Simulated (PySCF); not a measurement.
# C$_{4}$H$_{15}$NOSi$_{3}$: what the fields show

```xyz
24

N     3.4134    1.5732    0.3382
Si    3.7471   -0.1173    0.3561
Si    1.8821   -1.3164   -0.1863
O     0.7061   -0.1985   -0.1927
C    -0.6561   -0.3667   -0.5230
C    -1.4572   -0.9571    0.6412
C    -2.9258   -0.6010    0.4364
C    -3.0239    0.9088    0.1885
Si   -1.4956    1.3215   -0.8781
H     2.4924    1.8876    0.5950
H     4.1083    2.2341    0.6461
H     4.8518   -0.2791   -0.5986
H     4.3041   -0.5787    1.6462
H     1.9063   -2.0016   -1.4917
H     1.5558   -2.4079    0.7523
H    -0.7245   -1.0454   -1.3823
H    -1.3081   -2.0359    0.7184
H    -1.0937   -0.5005    1.5647
H    -3.5221   -0.9038    1.2995
H    -3.3032   -1.1381   -0.4365
H    -2.9823    1.4366    1.1422
H    -3.9774    1.1648   -0.2690
H    -0.6979    2.4335   -0.3612
H    -1.8114    1.5076   -2.2967
```

Geometry: GFN2-xTB.

All numbers below come from PBE0/pcSseg-1, SCF density, gas phase, non-relativistic in PySCF 2.14.0.

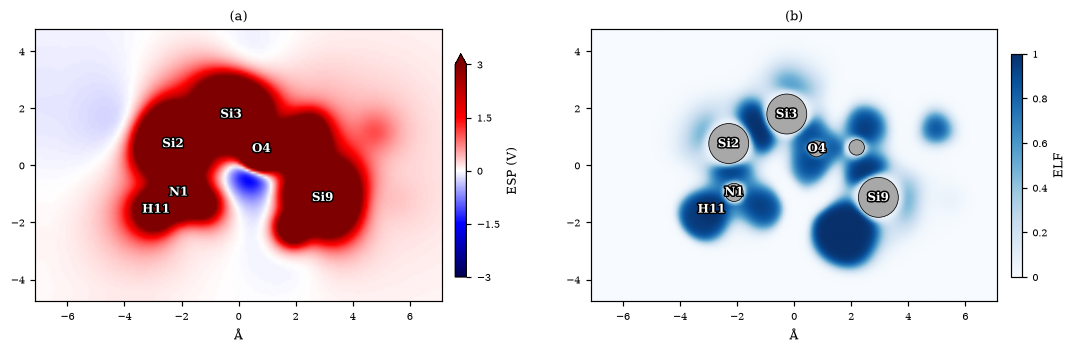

Figure 1. (a) molecular electrostatic potential; (b) electron localisation function on the plane of atoms N1, Si2 and Si3. Grey discs cover the atomic cores in the ELF map.

Interpret the plot.

Answer.
- The section cuts through N, Si, O and H sites.
- Si–O (1.62 Å): the ELF peaks at about 0.85 between the atoms (a polar covalent bond).
- Si–N (1.72 Å): the ELF peaks at about 0.90 between the atoms: a polar covalent bond.
- Si–Si (2.28 Å): the ELF peaks at about 1 between the atoms (a shared electron pair).
- N–H (1.01 Å): the ELF climbs to about 1 towards the hydrogen, as it does in any bond to H (an ordinary covalent bond to hydrogen).
- The ELF also peaks beside O4, away from the bonds: lone-pair regions.
- In this plane, outside the dense part of the molecule, the potential is most negative (−1.5 V) near O4.

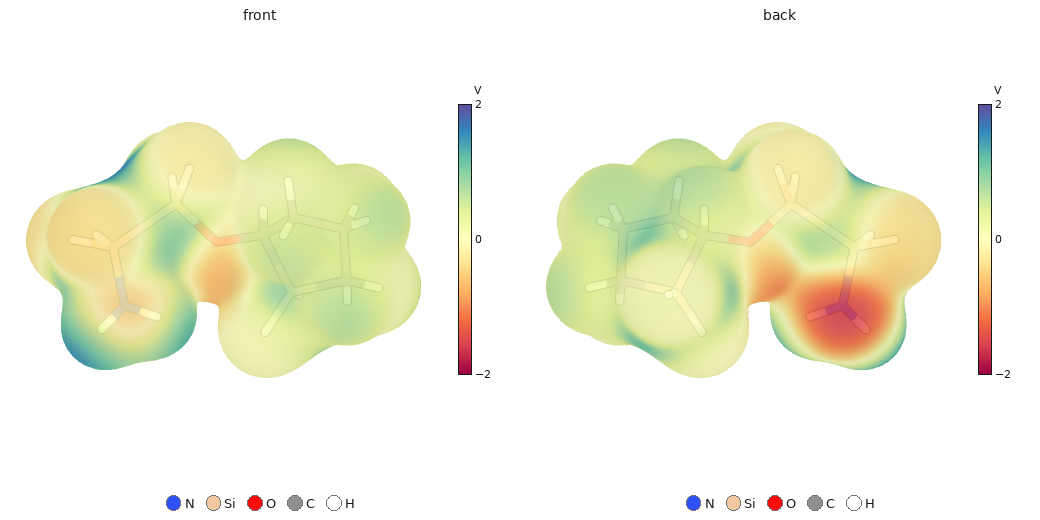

Figure 2. The electrostatic potential painted on the density surface at 0.002 e/bohr³, seen from the front and from behind; the colour scale runs from red (negative) to blue (positive).

Which sites attract a positive test charge, and which a negative one?

Answer. A positive charge is drawn to the negative regions and a negative charge to the positive ones. The most negative region (about −1.5 V, or −35 kcal/mol for a unit charge) lies over N1, the most positive (about +1.5 V, or +35 kcal/mol for a unit charge) over Si2, Si3 and H11. N1 is a likely acceptor of a hydrogen bond.

How polar is the molecule by this calculation?

Answer. Its dipole moment is 1.88 D.

Timing: the PBE0/pcSseg-1 NMR shielding run behind this (24 atoms in its input) took 73 s of wall time on one thread of Arm Neoverse V1, with a peak memory of 1.2 GiB. The host was shared with other jobs.
